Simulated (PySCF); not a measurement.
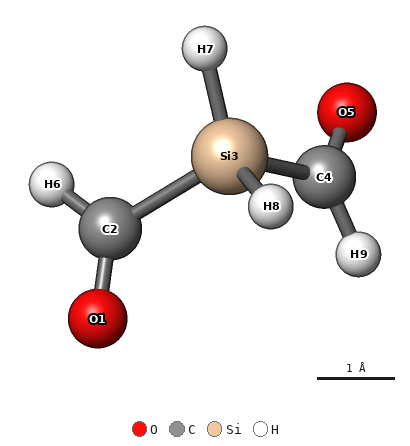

**Figure 1.** The structure as given in the input (ball-and-stick view, seen at a tilt; atoms are numbered from 1 in the order of the input).

**Spin–spin coupling calculation of C$_{2}$H$_{4}$O$_{2}$Si**

C$_{2}$H$_{4}$O$_{2}$Si, SMILES O=C[SiH2]C=O, computed with mPW1PW91/pcSseg-1 indirect spin-spin coupling, non-relativistic, gas phase (PySCF 2.14.0).

Some settings of this run were made unusual or wrong on purpose. The geometry comes from this level: GFN2-xTB. Figures and captions count atoms from 1; the log counts them from 0 in places.

The input
```
{"job": {"kind": "j", "xc": "mPW1PW91", "basis": "pcSseg-1", "scf": {"max_cycle": 92}}, "charge": 0, "multiplicity": 1}
O     -1.789589    -1.274351     0.904600
C     -1.398723    -0.680626    -0.066197
Si    -0.148662     0.781005     0.023544
C      1.554727    -0.113536     0.019127
O      2.294542    -0.152527    -0.928600
H     -1.749126    -0.994709    -1.072652
H     -0.300982     1.609435    -1.166519
H     -0.291626     1.465750     1.303521
H      1.843001    -0.634448     0.957997
```

The first line tells a small driver script what to run in PySCF; the rest is the geometry in Å.

Machine: 1 CPU thread, shared host.

Launched with:
```bash
OMP_NUM_THREADS=1 python <driver script> task.json out
```

Log
```
final grid: 78248 points
cycle   1  E = -518.2074901744  dE =  6.450e-01  |g| = 1.021e+00  |ddm| = 2.728e+00
cycle   2  E = -517.3307683441  dE =  8.767e-01  |g| = 2.318e+00  |ddm| = 2.367e+00
cycle   3  E = -518.4145722865  dE = -1.084e+00  |g| = 5.899e-02  |ddm| = 1.831e+00
cycle   4  E = -518.4151629635  dE = -5.907e-04  |g| = 4.051e-02  |ddm| = 9.317e-02
cycle   5  E = -518.4155438384  dE = -3.809e-04  |g| = 1.044e-02  |ddm| = 3.590e-02
cycle   6  E = -518.4155662951  dE = -2.246e-05  |g| = 3.907e-03  |ddm| = 1.144e-02
cycle   7  E = -518.4155685479  dE = -2.253e-06  |g| = 1.943e-03  |ddm| = 3.134e-03
cycle   8  E = -518.4155692686  dE = -7.206e-07  |g| = 3.735e-04  |ddm| = 1.614e-03
cycle   9  E = -518.4155693008  dE = -3.228e-08  |g| = 4.167e-05  |ddm| = 4.815e-04
cycle  10  E = -518.4155693014  dE = -5.732e-10  |g| = 1.568e-05  |ddm| = 7.376e-05
converged SCF energy = -518.4155693014

Indirect spin-spin couplings (Hz)
  i      j    bonds     total        FC       PSO       DSO        SD
  0 O    1 C    1     18.699    -7.645    27.193    -0.045    -0.804
  0 O    2 Si   2      5.925     4.008     0.550    -0.024     1.391
  0 O    3 C    3     -2.373    -1.223    -0.405     0.004    -0.749
  0 O    4 O    4      3.140     0.201     0.617    -0.019     2.341
  0 O    5 H    2      0.907    -2.936     4.516     0.390    -1.063
  0 O    6 H    3     -1.918    -2.498     0.329     0.260    -0.008
  0 O    7 H    3     -1.107    -1.077     0.042     0.042    -0.114
  0 O    8 H    4     -0.624    -0.443    -0.235    -0.006     0.060
  1 C    2 Si   1    -63.633   -63.080     1.289    -0.108    -1.734
  1 C    3 C    2     -0.230    -0.269     0.080     0.052    -0.094
  1 C    4 O    3     -2.474    -1.336    -0.395     0.015    -0.758
  1 C    5 H    1    156.257   156.094    -1.175     0.955     0.383
  1 C    6 H    2      5.189     5.448    -0.215    -0.085     0.041
  1 C    7 H    2     -1.232    -1.017    -0.081    -0.157     0.024
  1 C    8 H    3     -0.852    -0.870     0.070     0.004    -0.056
  2 Si   3 C    1    -64.717   -64.410     1.485    -0.109    -1.682
  2 Si   4 O    2      5.746     4.300     0.199    -0.025     1.271
  2 Si   5 H    2    -44.266   -44.555     0.099     0.145     0.045
  2 Si   6 H    1   -221.588  -221.848     0.900    -0.230    -0.409
  2 Si   7 H    1   -221.363  -221.609     0.872    -0.233    -0.393
  2 Si   8 H    2    -45.015   -45.300     0.096     0.135     0.054
  3 C    4 O    1     18.356    -7.646    26.939    -0.045    -0.892
  3 C    5 H    3     -0.255    -0.249     0.121    -0.069    -0.058
  3 C    6 H    2     -0.277    -0.026    -0.089    -0.180     0.018
  3 C    7 H    2      2.887     3.107    -0.196    -0.067     0.044
  3 C    8 H    1    156.997   156.805    -1.159     0.966     0.385
  4 O    5 H    4     -0.727    -0.604    -0.246     0.059     0.063
  4 O    6 H    3     -0.636    -0.562     0.032     0.038    -0.143
  4 O    7 H    3     -2.099    -2.550     0.274     0.238    -0.062
  4 O    8 H    2      0.974    -2.805     4.443     0.389    -1.053
  5 H    6 H    3     -2.276    -2.372    -0.000     0.031     0.064
  5 H    7 H    3      1.766     2.636     1.317    -2.154    -0.032
  5 H    8 H    4     -0.638    -0.433     0.820    -1.009    -0.017
  6 H    7 H    2      6.170     7.701     1.028    -2.582     0.022
  6 H    8 H    3      3.078     4.014     1.375    -2.280    -0.031
  7 H    8 H    3     -2.418    -2.452     0.083    -0.097     0.048
```

Outcome

- outcome: converged
- total energy: −518.415569 hartree
- HOMO: −7.12 eV
- LUMO: −2.30 eV
- dipole moment: 1.65 D
- wall time: 15 s
- peak memory: 0.57 GiB

Diagnosis

Some settings of this run were drawn to be unusual or wrong. It converged; results that depend on the unusual settings are not reference values.

Hardware used: one thread of Arm Neoverse V2. The machine was shared with other jobs.
